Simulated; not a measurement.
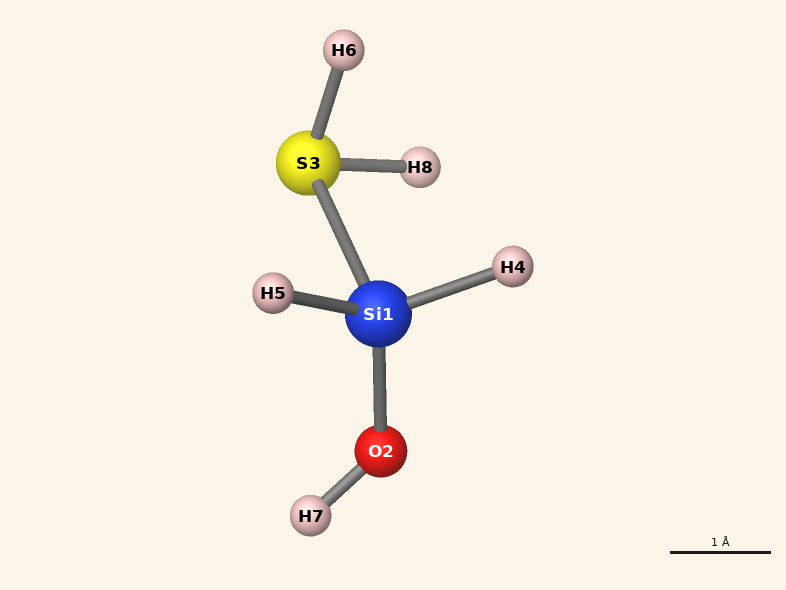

The view is orthographic, and the bar gives the scale. The species has charge +1 and is a spin singlet. The computed structure is the end point of a PBE0-D4/def2-TZVP optimisation. No frequency run is at hand to confirm it as a minimum.

Write Cartesian coordinates in Å in the frame of the picture: x to the right, y up, z towards the viewer, origin at the mean of the atomic positions.

```xyz
8
H5OSSi
Si   0.12  -0.37   0.66
O    0.15  -1.75  -0.14
S   -0.58   1.15  -0.96
H    1.48   0.11   0.97
H   -0.94  -0.16   1.66
H   -0.22   2.29  -0.32
H   -0.56  -2.40  -0.16
H    0.54   1.11  -1.71
```

Cost: the PBE0-D4/def2-TZVP run behind this (8 atoms in its input) took 23 s on 2 threads of Arm Neoverse V1. The host was shared with other jobs. The program was a development build.
